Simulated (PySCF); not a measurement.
# C5H5BS: electronic excitations at several levels of theory

How much do the electronic excitations of C5H5BS (`C#CB(C#C)SC`) depend on the level of theory, and what does each level cost?

Computed with PySCF 2.14.0, with density-fitted response routines of our own, on a single molecule in the gas phase. Atoms are numbered from 0 throughout.

### Step 1. The starting structure

12 atoms, charge 0, multiplicity 1; geometry from: GFN2-xTB. The atoms were then displaced at random by about 0.01 Å, so the start is not that level's minimum.

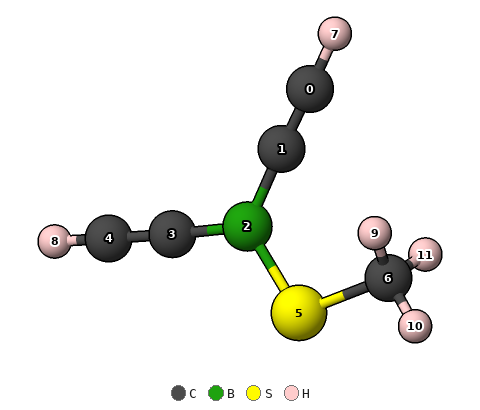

The starting geometry (carbon dark grey, boron green, sulfur yellow, hydrogen pink), atoms numbered.

### Step 2. Relaxing the molecule at PBE0-D3(BJ)/def2-SVP

The job: settings as JSON, then the geometry in Å.

```
{"job": {"xc": "PBE0", "basis": "def2-SVP", "d3": "d3bj", "grid": 1, "shake": 0.01, "kind": "geom"}, "charge": 0, "multiplicity": 1}
C     -0.595820     1.885050     1.178100
C     -0.606130     0.866420     0.563190
B     -0.555170    -0.435340    -0.197920
C     -1.759590    -1.201740    -0.502790
C     -2.805810    -1.819090    -0.755620
S      1.026110    -1.099980    -0.724710
C      2.244370     0.147600    -0.163840
H     -0.633690     2.823270     1.699810
H     -3.685090    -2.340050    -0.941590
H      2.028740     0.420790     0.875760
H      3.211070    -0.299980    -0.242090
H      2.170710     1.024770    -0.797320
```

Started as:

```console
$ OMP_NUM_THREADS=1 python probes_run.py task.json out
```

This one command runs all jobs of the session in turn.

The program printed:

```text
step   0  E = -615.79726631  max force = 0.069960
step   1  E = -615.80399575  max force = 0.005692
step   2  E = -615.80424272  max force = 0.004231
step   3  E = -615.80443496  max force = 0.003408
step   4  E = -615.80453825  max force = 0.001827
step   5  E = -615.80455581  max force = 0.000451
step   6  E = -615.80456386  max force = 0.000398
optimisation converged
```

Wall time 41 s (1 thread of Arm Neoverse V2, shared host); peak memory 0.52 GiB.

Step by step:

```
step  energy from step 0 (eV)  largest force component (eV/Å)
   0                   0.0000                          3.5975
   1                  -0.1831                          0.2927
   2                  -0.1898                          0.2176
   3                  -0.1951                          0.1752
   4                  -0.1979                          0.0939
   5                  -0.1984                          0.0232
   6                  -0.1986                          0.0205
```

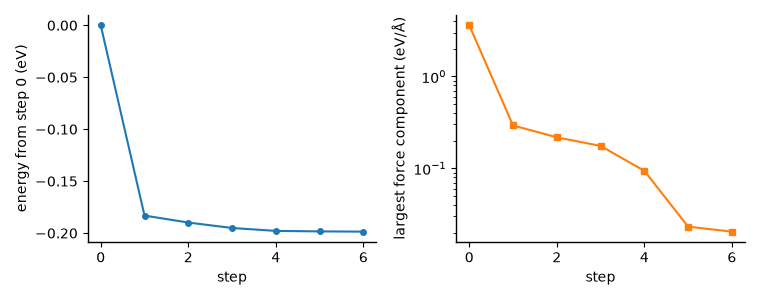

Energy and force, step by step.

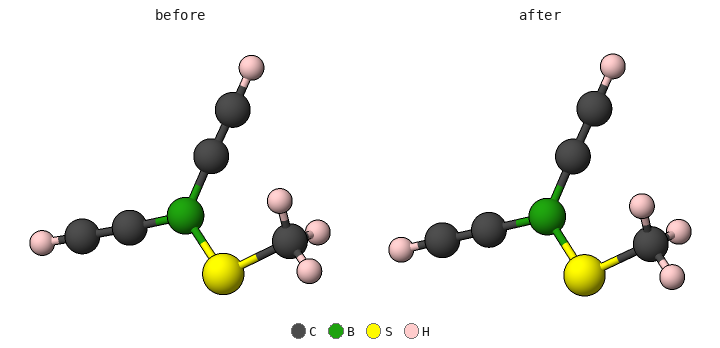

Before and after, at one scale.

Distances of close pairs at the start and the end, largest changes first:

```
  bond  before (Å)  after (Å)  change (Å)
 B2–C3       1.460      1.523      +0.063
 C4–H8       1.039      1.075      +0.037
C6–H10       1.068      1.098      +0.030
 C0–C1       1.190      1.218      +0.029
 C3–C4       1.241      1.218      -0.023
 S5–C6       1.832      1.813      -0.019
C6–H11       1.085      1.098      +0.013
 C1–B2       1.509      1.522      +0.013
```

The next job starts from the end point, and lists it.

```
                         at the end point                value
  point group (found at 0.08 Å tolerance)                   C1
rotational constants (GHz, main isotopes)  2.643, 1.751, 1.060
                        dipole moment (D)                 1.58
```

### Step 3. Excited states and response: HF/def2-SVPD

The job: settings as JSON, then the geometry in Å.

```
{"job": {"kind": "uv", "xc": "HF", "basis": "def2-SVPD", "ip": true}, "charge": 0, "multiplicity": 1}
C     -0.647663     1.969007     1.181763
C     -0.615482     0.908596     0.582466
B     -0.544721    -0.412337    -0.170521
C     -1.789980    -1.228171    -0.490892
C     -2.788429    -1.876160    -0.748407
S      1.017966    -1.081142    -0.719692
C      2.248058     0.133123    -0.172868
H     -0.691192     2.903610     1.711770
H     -3.667005    -2.452111    -0.978721
H      2.129902     0.351087     0.896157
H      3.236913    -0.307921    -0.353474
H      2.151675     1.064083    -0.746822
```

With the program's defaults for keys left out, this is: TDDFT HF/def2-SVPD, vertical, gas phase, core orbitals frozen in the response.

The program printed:

```text
final grid: 105856 points
cycle   1  E = -614.0155678734  dE =  1.212e+00  |g| = 4.727e-01  |ddm| = 7.893e+00
cycle   2  E = -614.1005160687  dE = -8.495e-02  |g| = 1.700e-01  |ddm| = 1.853e+00
cycle   3  E = -614.1090291903  dE = -8.513e-03  |g| = 7.142e-02  |ddm| = 8.808e-01
cycle   4  E = -614.1106850809  dE = -1.656e-03  |g| = 2.623e-02  |ddm| = 3.484e-01
cycle   5  E = -614.1108903887  dE = -2.053e-04  |g| = 6.316e-03  |ddm| = 7.143e-02
cycle   6  E = -614.1109149633  dE = -2.457e-05  |g| = 2.489e-03  |ddm| = 2.439e-02
cycle   7  E = -614.1109216715  dE = -6.708e-06  |g| = 1.309e-03  |ddm| = 9.142e-03
cycle   8  E = -614.1109240398  dE = -2.368e-06  |g| = 6.727e-04  |ddm| = 4.534e-03
cycle   9  E = -614.1109248420  dE = -8.022e-07  |g| = 3.336e-04  |ddm| = 2.733e-03
cycle  10  E = -614.1109250057  dE = -1.637e-07  |g| = 1.058e-04  |ddm| = 1.640e-03
cycle  11  E = -614.1109250220  dE = -1.625e-08  |g| = 2.903e-05  |ddm| = 7.162e-04
cycle  12  E = -614.1109250228  dE = -7.753e-10  |g| = 9.167e-06  |ddm| = 1.627e-04
converged SCF energy = -614.1109250228

Static polarisability (au): isotropic 90.609, principal 59.341 95.604 116.882

Singlet excitations
state   eV       nm        f      main configurations
  1   4.6451    266.9   0.00002   H-1->L 0.67, H-3->L+10 0.12
  2   4.7738    259.7   0.00024   H-3->L 0.62, H-1->L+10 0.17
  3   5.4297    228.3   0.13595   H->L 0.62
  4   5.5381    223.9   0.05924   H-2->L 0.53
  5   6.1646    201.1   0.00001   H-2->L+7 0.31, H-4->L+11 0.12, H->L+11 0.12
  6   6.2988    196.8   0.00100   H-2->L+11 0.27, H-4->L+7 0.15, H->L+7 0.12
  7   6.6682    185.9   0.13201   H-4->L 0.34, H->L 0.25
  8   7.1999    172.2   0.00007   H-5->L 0.37, H->L+1 0.09
  9   7.2738    170.5   0.00486   H-5->L 0.27, H->L+3 0.10, H->L+2 0.10
 10   7.6751    161.5   0.01100   H->L+1 0.55, H->L+2 0.12

Triplet excitations (Tamm-Dancoff, eV): 3.8177 3.8730 4.3976 4.5102
Vertical ionisation energy (delta-SCF) = 8.3995 eV
```

It took 40 s on 1 thread of Arm Neoverse V2, shared host; peak memory 0.71 GiB.

The orbitals next to the gap, with their largest atomic shares:

```
orbital      eV                      atoms
 HOMO−3  -11.03  C0 29 %, C1 28 %, S5 17 %
 HOMO−2  -10.97  C1 24 %, C3 22 %, C0 22 %
 HOMO−1  -10.87  C4 36 %, C3 34 %, C1 10 %
   HOMO   -9.89    S5 56 %, B2 9 %, C6 8 %
   LUMO    1.27  B2 25 %, C1 15 %, S5 14 %
 LUMO+1    1.94  B2 50 %, C0 13 %, S5 12 %
 LUMO+2    2.64  S5 50 %, C4 15 %, C0 10 %
```

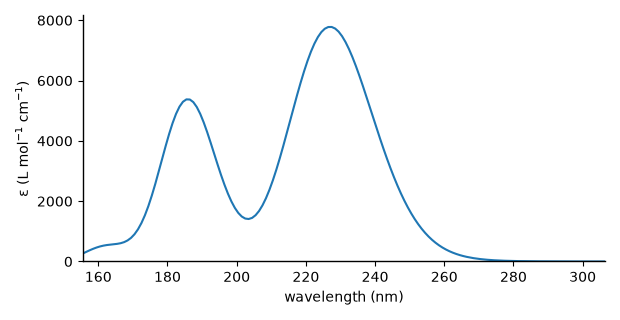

Absorption spectrum: each of the 10 states is a Gaussian band of 0.4 eV half-width at 1/e. Beyond the last state computed it falls off for lack of states.

Ground-state properties from the same run:

```
           property  computed
  dipole moment (D)      1.72
polarisability (Å³)     13.43
 HOMO–LUMO gap (eV)     11.17
      −ε(HOMO) (eV)      9.89
```

### Step 4. TDDFT and polarisability: LDA/def2-SVPD

Same as in step 3 but for these lines:

```diff
@@ -1,2 +1,2 @@
-{"job": {"kind": "uv", "xc": "HF", "basis": "def2-SVPD", "ip": true}, "charge": 0, "multiplicity": 1}
+{"job": {"kind": "uv", "xc": "LDA", "basis": "def2-SVPD", "ip": true}, "charge": 0, "multiplicity": 1}
 C     -0.647663     1.969007     1.181763
```

Level: TDDFT LDA/def2-SVPD, vertical, gas phase, core orbitals frozen in the response.

The program printed:

```text
coarse grid: 11240 points
cycle   1  E = -612.5837423652  dE =  5.541e-01  |g| = 5.598e-01  |ddm| = 1.662e+01
cycle   2  E = -612.3683034345  dE =  2.154e-01  |g| = 1.009e+00  |ddm| = 2.729e+00
cycle   3  E = -612.6053678026  dE = -2.371e-01  |g| = 5.106e-01  |ddm| = 2.421e+00
cycle   4  E = -612.6743135478  dE = -6.895e-02  |g| = 6.969e-02  |ddm| = 8.232e-01
cycle   5  E = -612.6751315714  dE = -8.180e-04  |g| = 4.989e-02  |ddm| = 2.591e-01
cycle   6  E = -612.6759451051  dE = -8.135e-04  |g| = 1.287e-02  |ddm| = 9.985e-02
cycle   7  E = -612.6759871336  dE = -4.203e-05  |g| = 5.626e-03  |ddm| = 2.781e-02
cycle   8  E = -612.6759944703  dE = -7.337e-06  |g| = 2.608e-03  |ddm| = 1.116e-02
final grid: 105856 points
cycle   9  E = -612.7831777250  dE = -1.968e-05  |g| = 8.731e-03  |ddm| = 1.803e-01
cycle  10  E = -612.7829916899  dE =  1.860e-04  |g| = 2.728e-02  |ddm| = 4.463e-02
cycle  11  E = -612.7831973510  dE = -2.057e-04  |g| = 2.571e-03  |ddm| = 3.434e-02
cycle  12  E = -612.7831990432  dE = -1.692e-06  |g| = 8.122e-04  |ddm| = 4.869e-03
cycle  13  E = -612.7831991537  dE = -1.105e-07  |g| = 5.845e-04  |ddm| = 1.520e-03
cycle  14  E = -612.7831992403  dE = -8.660e-08  |g| = 1.624e-04  |ddm| = 1.109e-03
cycle  15  E = -612.7831992485  dE = -8.238e-09  |g| = 2.766e-05  |ddm| = 3.207e-04
cycle  16  E = -612.7831992488  dE = -2.153e-10  |g| = 1.222e-05  |ddm| = 8.302e-05
converged SCF energy = -612.7831992488

Static polarisability (au): isotropic 101.858, principal 61.727 110.151 133.697

Singlet excitations
state   eV       nm        f      main configurations
  1   3.9032    317.6   0.00010   H-1->L 1.00
  2   4.0644    305.0   0.00886   H-2->L 0.93
  3   4.1393    299.5   0.15857   H->L 0.88
  4   4.7227    262.5   0.11298   H-3->L 0.90
  5   5.1035    242.9   0.00111   H-4->L 0.98
  6   5.4204    228.7   0.00084   H->L+1 0.98
  7   5.6471    219.6   0.00336   H-5->L 0.90
  8   5.9609    208.0   0.00032   H->L+2 0.97
  9   6.1561    201.4   0.01006   H-1->L+1 0.47, H->L+3 0.46
 10   6.2232    199.2   0.00038   H-3->L+1 0.97

Triplet excitations (Tamm-Dancoff, eV): 3.0469 3.7530 3.8346 3.8859
Vertical ionisation energy (delta-SCF) = 9.2114 eV
Vertical electron affinity (delta-SCF) = 0.6945 eV
```

Wall time 1.7 min (1 thread of Arm Neoverse V2, shared host); peak memory 0.6 GiB.

In short: HOMO -6.49 eV, LUMO -3.19 eV; lowest singlet 3.90 eV.

### Step 5. Excited states and response: PBE/def2-SVPD

Same as in step 4 but for these lines:

```diff
@@ -1,2 +1,2 @@
-{"job": {"kind": "uv", "xc": "LDA", "basis": "def2-SVPD", "ip": true}, "charge": 0, "multiplicity": 1}
+{"job": {"kind": "uv", "xc": "PBE", "basis": "def2-SVPD", "ip": true}, "charge": 0, "multiplicity": 1}
 C     -0.647663     1.969007     1.181763
```

With the program's defaults for keys left out, this is: TDDFT PBE/def2-SVPD, vertical, gas phase, core orbitals frozen in the response.

The program printed:

```text
coarse grid: 11240 points
cycle   1  E = -615.5707924702  dE =  5.794e-01  |g| = 5.499e-01  |ddm| = 1.419e+01
cycle   2  E = -615.3686024959  dE =  2.022e-01  |g| = 9.790e-01  |ddm| = 2.515e+00
cycle   3  E = -615.5951075153  dE = -2.265e-01  |g| = 4.922e-01  |ddm| = 1.999e+00
cycle   4  E = -615.6591454265  dE = -6.404e-02  |g| = 6.614e-02  |ddm| = 7.336e-01
cycle   5  E = -615.6599733141  dE = -8.279e-04  |g| = 4.508e-02  |ddm| = 2.414e-01
cycle   6  E = -615.6606466196  dE = -6.733e-04  |g| = 1.159e-02  |ddm| = 9.119e-02
cycle   7  E = -615.6606794651  dE = -3.285e-05  |g| = 5.487e-03  |ddm| = 2.578e-02
cycle   8  E = -615.6606865290  dE = -7.064e-06  |g| = 2.381e-03  |ddm| = 9.554e-03
final grid: 105856 points
cycle   9  E = -615.7563425420  dE = -7.396e-06  |g| = 1.397e-02  |ddm| = 2.089e-01
cycle  10  E = -615.7560967935  dE =  2.457e-04  |g| = 3.232e-02  |ddm| = 6.107e-02
cycle  11  E = -615.7563804131  dE = -2.836e-04  |g| = 7.961e-03  |ddm| = 4.573e-02
cycle  12  E = -615.7563970775  dE = -1.666e-05  |g| = 1.418e-03  |ddm| = 1.003e-02
cycle  13  E = -615.7563975676  dE = -4.901e-07  |g| = 6.652e-04  |ddm| = 3.030e-03
cycle  14  E = -615.7563976660  dE = -9.836e-08  |g| = 2.925e-04  |ddm| = 1.192e-03
cycle  15  E = -615.7563976894  dE = -2.339e-08  |g| = 6.895e-05  |ddm| = 4.208e-04
cycle  16  E = -615.7563976910  dE = -1.630e-09  |g| = 1.627e-05  |ddm| = 1.553e-04
cycle  17  E = -615.7563976911  dE = -9.572e-11  |g| = 4.781e-06  |ddm| = 3.674e-05
converged SCF energy = -615.7563976911

Static polarisability (au): isotropic 100.871, principal 61.108 109.102 132.405

Singlet excitations
state   eV       nm        f      main configurations
  1   3.9322    315.3   0.00009   H-1->L 1.00
  2   4.0908    303.1   0.00545   H-2->L 0.95
  3   4.1821    296.5   0.16094   H->L 0.91
  4   4.7341    261.9   0.11361   H-3->L 0.90
  5   5.1872    239.0   0.00118   H-4->L 0.96
  6   5.5018    225.4   0.00086   H->L+1 0.98
  7   5.6473    219.5   0.00361   H-5->L 0.88
  8   5.9534    208.3   0.00048   H->L+2 0.98
  9   6.2025    199.9   0.01577   H-1->L+1 0.49, H->L+3 0.42
 10   6.2479    198.4   0.00033   H-3->L+1 0.98

Triplet excitations (Tamm-Dancoff, eV): 3.0341 3.7263 3.7456 3.8564
Vertical ionisation energy (delta-SCF) = 9.0174 eV
Vertical electron affinity (delta-SCF) = 0.5475 eV
```

It took 2.4 min on 1 thread of Arm Neoverse V2, shared host; peak memory 0.69 GiB.

In short: HOMO -6.35 eV, LUMO -2.97 eV; lowest singlet 3.93 eV.

### Step 6. TDDFT and polarisability: B3LYP/def2-SVPD

Same as in step 5 but for these lines:

```diff
@@ -1,2 +1,2 @@
-{"job": {"kind": "uv", "xc": "PBE", "basis": "def2-SVPD", "ip": true}, "charge": 0, "multiplicity": 1}
+{"job": {"kind": "uv", "xc": "B3LYP", "basis": "def2-SVPD", "ip": true}, "charge": 0, "multiplicity": 1}
 C     -0.647663     1.969007     1.181763
```

Method: TDDFT B3LYP/def2-SVPD, vertical, gas phase, core orbitals frozen in the response.

The program printed:

```text
coarse grid: 11240 points
cycle   1  E = -616.1118001368  dE =  6.712e-01  |g| = 4.312e-01  |ddm| = 1.435e+01
cycle   2  E = -616.0692905621  dE =  4.251e-02  |g| = 5.782e-01  |ddm| = 2.266e+00
cycle   3  E = -616.1474283875  dE = -7.814e-02  |g| = 2.649e-01  |ddm| = 1.218e+00
cycle   4  E = -616.1656763979  dE = -1.825e-02  |g| = 2.975e-02  |ddm| = 3.786e-01
cycle   5  E = -616.1658714473  dE = -1.950e-04  |g| = 1.490e-02  |ddm| = 8.965e-02
cycle   6  E = -616.1659406557  dE = -6.921e-05  |g| = 3.397e-03  |ddm| = 3.334e-02
cycle   7  E = -616.1659432087  dE = -2.553e-06  |g| = 1.520e-03  |ddm| = 7.931e-03
final grid: 105856 points
cycle   8  E = -616.2487247063  dE = -2.679e-05  |g| = 4.883e-03  |ddm| = 2.398e-01
cycle   9  E = -616.2487111196  dE =  1.359e-05  |g| = 8.681e-03  |ddm| = 2.298e-02
cycle  10  E = -616.2487303812  dE = -1.926e-05  |g| = 1.700e-03  |ddm| = 1.093e-02
cycle  11  E = -616.2487311410  dE = -7.598e-07  |g| = 2.554e-04  |ddm| = 2.551e-03
cycle  12  E = -616.2487311509  dE = -9.860e-09  |g| = 1.733e-04  |ddm| = 6.373e-04
cycle  13  E = -616.2487311572  dE = -6.383e-09  |g| = 7.560e-05  |ddm| = 3.198e-04
cycle  14  E = -616.2487311589  dE = -1.623e-09  |g| = 9.994e-06  |ddm| = 1.293e-04
cycle  15  E = -616.2487311589  dE = -2.592e-11  |g| = 3.191e-06  |ddm| = 2.293e-05
converged SCF energy = -616.2487311589

Static polarisability (au): isotropic 98.011, principal 60.650 105.555 127.830

Singlet excitations
state   eV       nm        f      main configurations
  1   4.2628    290.9   0.00020   H-1->L 0.98
  2   4.4019    281.7   0.00681   H-2->L 0.93
  3   4.4864    276.4   0.17583   H->L 0.91
  4   5.0496    245.5   0.11799   H-3->L 0.88
  5   5.6576    219.1   0.00149   H-4->L 0.89
  6   5.9712    207.6   0.00112   H->L+1 0.92
  7   6.0465    205.1   0.00793   H-5->L 0.79
  8   6.2419    198.6   0.00128   H->L+2 0.73, H-3->L+1 0.14, H->L+3 0.09
  9   6.4927    191.0   0.00002   H-3->L+1 0.68, H->L+2 0.20
 10   6.8027    182.3   0.00136   H->L+3 0.85

Triplet excitations (Tamm-Dancoff, eV): 3.3141 3.9564 4.0302 4.1512
Vertical ionisation energy (delta-SCF) = 9.2014 eV
Vertical electron affinity (delta-SCF) = 0.5205 eV
```

Wall time 3 min (1 thread of Arm Neoverse V2, shared host); peak memory 0.83 GiB.

This run: HOMO -7.20 eV, LUMO -2.33 eV; lowest singlet 4.26 eV.

### Step 7. TDDFT and polarisability: PBE0/def2-SVPD

Same as in step 6 but for these lines:

```diff
@@ -1,2 +1,2 @@
-{"job": {"kind": "uv", "xc": "B3LYP", "basis": "def2-SVPD", "ip": true}, "charge": 0, "multiplicity": 1}
+{"job": {"kind": "uv", "xc": "PBE0", "basis": "def2-SVPD", "ip": true}, "charge": 0, "multiplicity": 1}
 C     -0.647663     1.969007     1.181763
```

Level: TDDFT PBE0/def2-SVPD, vertical, gas phase, core orbitals frozen in the response.

The program printed:

```text
coarse grid: 11240 points
cycle   1  E = -615.6906840180  dE =  6.997e-01  |g| = 3.924e-01  |ddm| = 1.158e+01
cycle   2  E = -615.6628478295  dE =  2.784e-02  |g| = 5.064e-01  |ddm| = 1.856e+00
cycle   3  E = -615.7217825988  dE = -5.893e-02  |g| = 2.300e-01  |ddm| = 9.985e-01
cycle   4  E = -615.7353865222  dE = -1.360e-02  |g| = 2.758e-02  |ddm| = 3.372e-01
cycle   5  E = -615.7355734096  dE = -1.869e-04  |g| = 1.101e-02  |ddm| = 7.362e-02
cycle   6  E = -615.7356115696  dE = -3.816e-05  |g| = 2.717e-03  |ddm| = 2.573e-02
cycle   7  E = -615.7356131695  dE = -1.600e-06  |g| = 1.255e-03  |ddm| = 6.105e-03
final grid: 105856 points
cycle   8  E = -615.8070679104  dE = -2.068e-05  |g| = 7.427e-03  |ddm| = 1.113e-01
cycle   9  E = -615.8070535231  dE =  1.439e-05  |g| = 1.020e-02  |ddm| = 2.669e-02
cycle  10  E = -615.8070830738  dE = -2.955e-05  |g| = 1.699e-03  |ddm| = 1.580e-02
cycle  11  E = -615.8070838022  dE = -7.284e-07  |g| = 3.792e-04  |ddm| = 2.418e-03
cycle  12  E = -615.8070838409  dE = -3.868e-08  |g| = 1.213e-04  |ddm| = 8.948e-04
cycle  13  E = -615.8070838434  dE = -2.530e-09  |g| = 8.019e-05  |ddm| = 2.267e-04
cycle  14  E = -615.8070838450  dE = -1.590e-09  |g| = 1.709e-05  |ddm| = 1.598e-04
cycle  15  E = -615.8070838451  dE = -7.799e-11  |g| = 4.362e-06  |ddm| = 3.313e-05
converged SCF energy = -615.8070838451

Static polarisability (au): isotropic 96.810, principal 59.923 104.241 126.266

Singlet excitations
state   eV       nm        f      main configurations
  1   4.3465    285.3   0.00019   H-1->L 0.97
  2   4.4734    277.2   0.00475   H-2->L 0.93
  3   4.5796    270.7   0.18444   H->L 0.92
  4   5.1580    240.4   0.12198   H-3->L 0.87
  5   5.7694    214.9   0.00152   H-4->L 0.92
  6   6.1254    202.4   0.00118   H->L+1 0.88
  7   6.1664    201.1   0.00844   H-5->L 0.80
  8   6.3883    194.1   0.00121   H->L+2 0.55, H-3->L+1 0.26, H->L+3 0.11
  9   6.6416    186.7   0.00011   H-3->L+1 0.55, H->L+2 0.32
 10   7.0310    176.3   0.07070   H->L+4 0.44, H-1->L+1 0.37

Triplet excitations (Tamm-Dancoff, eV): 3.3279 3.9411 4.0662 4.1717
Vertical ionisation energy (delta-SCF) = 9.2329 eV
Vertical electron affinity (delta-SCF) = 0.5679 eV
```

It took 3 min on 1 thread of Arm Neoverse V2, shared host; peak memory 0.83 GiB.

In short: HOMO -7.44 eV, LUMO -2.19 eV; lowest singlet 4.35 eV.

### Step 8. TDDFT and polarisability: BHandHLYP/def2-SVPD

Same as in step 7 but for these lines:

```diff
@@ -1,2 +1,2 @@
-{"job": {"kind": "uv", "xc": "PBE0", "basis": "def2-SVPD", "ip": true}, "charge": 0, "multiplicity": 1}
+{"job": {"kind": "uv", "xc": "BHandHLYP", "basis": "def2-SVPD", "ip": true}, "charge": 0, "multiplicity": 1}
 C     -0.647663     1.969007     1.181763
```

Method: TDDFT BHandHLYP/def2-SVPD, vertical, gas phase, core orbitals frozen in the response.

The program printed:

```text
coarse grid: 11240 points
cycle   1  E = -615.9861979173  dE =  8.539e-01  |g| = 3.532e-01  |ddm| = 1.129e+01
cycle   2  E = -616.0071378299  dE = -2.094e-02  |g| = 2.832e-01  |ddm| = 1.865e+00
cycle   3  E = -616.0240902498  dE = -1.695e-02  |g| = 1.371e-01  |ddm| = 7.391e-01
cycle   4  E = -616.0285643473  dE = -4.474e-03  |g| = 4.194e-02  |ddm| = 2.297e-01
cycle   5  E = -616.0290535887  dE = -4.892e-04  |g| = 4.707e-03  |ddm| = 1.330e-01
cycle   6  E = -616.0290611160  dE = -7.527e-06  |g| = 1.268e-03  |ddm| = 1.729e-02
final grid: 105856 points
cycle   7  E = -616.0832560566  dE = -1.471e-05  |g| = 1.764e-03  |ddm| = 1.505e-01
cycle   8  E = -616.0832563363  dE = -2.797e-07  |g| = 1.576e-03  |ddm| = 1.433e-02
cycle   9  E = -616.0832569951  dE = -6.588e-07  |g| = 4.602e-04  |ddm| = 3.157e-03
cycle  10  E = -616.0832570475  dE = -5.247e-08  |g| = 2.010e-04  |ddm| = 8.023e-04
cycle  11  E = -616.0832570615  dE = -1.391e-08  |g| = 4.532e-05  |ddm| = 4.300e-04
cycle  12  E = -616.0832570627  dE = -1.261e-09  |g| = 1.969e-05  |ddm| = 1.230e-04
cycle  13  E = -616.0832570631  dE = -3.743e-10  |g| = 1.183e-05  |ddm| = 6.652e-05
converged SCF energy = -616.0832570631

Static polarisability (au): isotropic 94.145, principal 59.552 100.707 122.177

Singlet excitations
state   eV       nm        f      main configurations
  1   4.5761    270.9   0.00013   H-1->L 0.87
  2   4.7024    263.7   0.00125   H-2->L 0.82
  3   4.9130    252.4   0.19133   H->L 0.90
  4   5.3763    230.6   0.09919   H-3->L 0.75, H-1->L+2 0.09
  5   6.2406    198.7   0.00192   H-4->L 0.31, H-5->L 0.22, H->L+2 0.21
  6   6.3687    194.7   0.00264   H-4->L 0.26, H-3->L+2 0.25, H->L+2 0.14
  7   6.3898    194.0   0.02886   H-5->L 0.41, H-4->L 0.17, H-2->L+2 0.10
  8   6.4619    191.9   0.00121   H->L+2 0.20, H-3->L+2 0.14, H->L+1 0.11
  9   6.7988    182.4   0.00127   H->L+1 0.40, H->L+3 0.21, H-3->L+2 0.12
 10   7.2342    171.4   0.00581   H->L+1 0.40, H->L+3 0.26

Triplet excitations (Tamm-Dancoff, eV): 3.6620 4.0921 4.2970 4.4119
Vertical ionisation energy (delta-SCF) = 9.2235 eV
Vertical electron affinity (delta-SCF) = 0.3812 eV
```

Run time: 3 min. Hardware: 1 thread of Arm Neoverse V2, shared host; peak memory 0.84 GiB.

Key values: HOMO -8.37 eV, LUMO -1.20 eV; lowest singlet 4.58 eV.

(Part 1 of 2 ends here.)
